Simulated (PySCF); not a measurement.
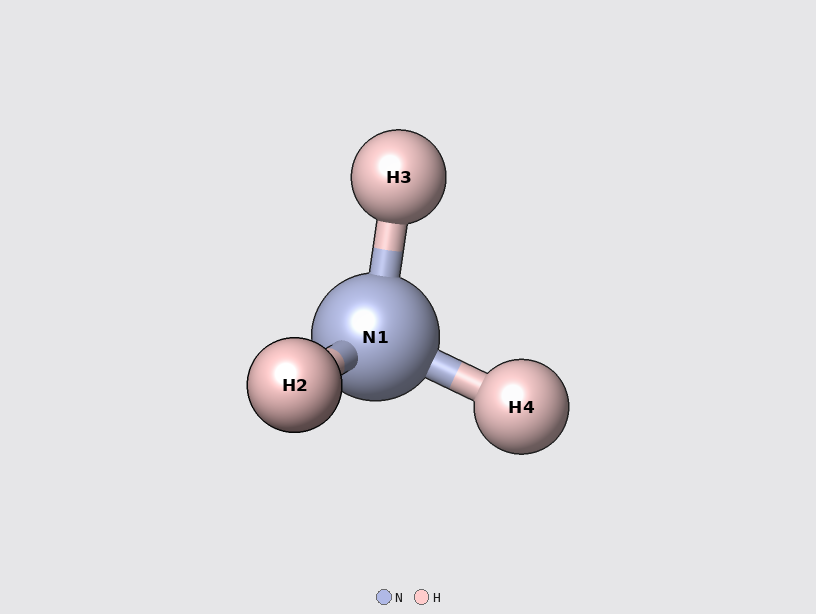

The computed structure is the end point of a PBE0-D4/def2-TZVP optimisation. No frequency run is at hand to confirm it as a minimum.

What are the angles H2–N1–H3?

| angle | degrees |
| --- | --- |
| H2–N1–H3 | 107.1 |

Run time: the PBE0-D4/def2-TZVP relaxation behind this (4 atoms in its input) needed 2.5 s on 4 threads of Intel Xeon Platinum 8581C. The host was shared with other jobs, which can slow a run.
